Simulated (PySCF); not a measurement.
# H5OS3Tb (Tb(SH)3(H2O)+): the cost of one run

Method: PBE0, Tb lcecp-2-SVP with ECP53, S def2-SVP, H def2-SVP, O def2-SVP; scalar-relativistic core potentials, no spin–orbit coupling; program: PySCF 2.14.0.

1 further run of the same task is left out (for a known fault of the program).

## 1. Starting geometry

10 atoms, charge 1, spin multiplicity 1.

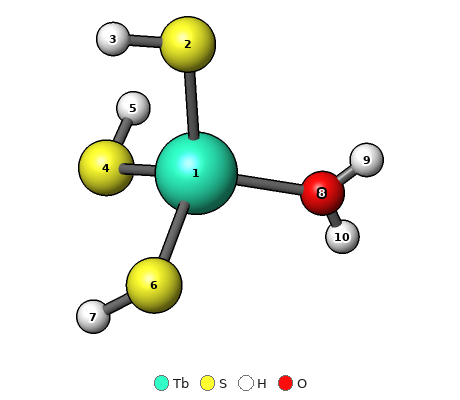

The starting geometry (terbium teal, sulfur yellow, hydrogen white, oxygen red); atoms are numbered from 1 in the order of the file.

Geometry (Å):

```xyz
10

Tb    0.0000    0.0000    0.0000
S     1.4919    1.4919    1.4919
H     2.2131    0.6210    2.2131
S    -1.4919   -1.4919    1.4919
H    -2.2131   -0.6210    2.2131
S     1.4919   -1.4919   -1.4919
H     1.1517   -2.7438   -1.1517
O    -1.3395    1.3395   -1.3395
H    -1.3657    2.3088   -1.3657
H    -1.9944    1.0514   -1.9944
```

Formal oxidation states: Tb +4. Each metal's 7 4f electrons lie in its core potential, so multiplicities, spins and levels count the valence alone.

## 2. SCF at the start, singlet

The input, run.py (the lines that set the calculation):

```python
mol = gto.M(atom='''
Tb     0.00000     0.00000     0.00000
S      1.49190     1.49190     1.49190
H      2.21310     0.62100     2.21310
S     -1.49190    -1.49190     1.49190
H     -2.21310    -0.62100     2.21310
S      1.49190    -1.49190    -1.49190
H      1.15170    -2.74380    -1.15170
O     -1.33950     1.33950    -1.33950
H     -1.36570     2.30880    -1.36570
H     -1.99440     1.05140    -1.99440''',
    basis={'Tb': 'lcecp-2-SVP', 'S': 'def2-SVP', 'H': 'def2-SVP', 'O': 'def2-SVP'},
    ecp={'Tb': 'lcecp-2-SVP'},
    charge=1, spin=0)
mf = dft.RKS(mol, xc='PBE0')
mf.grids.atom_grid = (50, 194)  # f atoms: unpruned, at least (60, 302)
mf = mf.density_fit()  # fitting sets: Tb AutoAux, S def2-universal-JKFIT, H def2-universal-JKFIT, O def2-universal-JKFIT
mf.conv_tol = 1e-08; mf.max_cycle = 55
mf.kernel(dm0)  # dm0: free metal ions and neutral atoms
```

On the command line:

```sh
> OMP_NUM_THREADS=2 python run.py
```

What time and memory should one allow on 2 threads of Intel Xeon Platinum 8488C (Sapphire Rapids), shared host?

About 6.6 s, with a peak of 0.71 GiB.
